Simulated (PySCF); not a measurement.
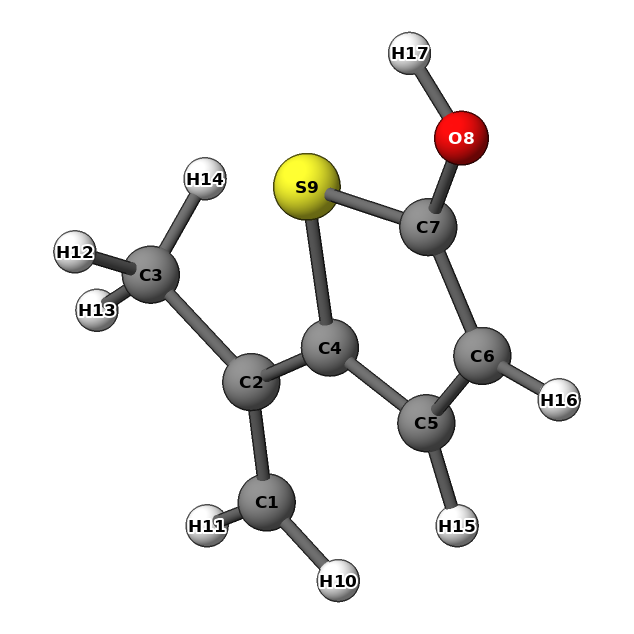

The questions are on isotropic NMR shieldings of the H atoms. Geometry: an end point of a reaction path computed with GFN2-xTB. Properties computed with GIAO PBE0/pcSseg-1 NMR shielding, non-relativistic, gas phase (PySCF 2.14.0).

**Which H atom is the most shielded (lowest chemical shift)?**

H13 (29.80 ppm).

**Which H atom is the least shielded (highest chemical shift)?**

H15 (24.43 ppm).

**How wide is the range of H shifts?**

5.37 ppm.

List the isotropic NMR shieldings of the H atoms.

```
atom  σ (ppm)
 H10    26.00
 H11    26.57
 H12    29.62
 H13    29.80
 H14    29.61
 H15    24.43
 H16    25.36
 H17    27.31
```

Run time: the PBE0/pcSseg-1 NMR shielding run behind this (17 atoms in its input) took 93 s of wall time on one thread (processor not recorded).
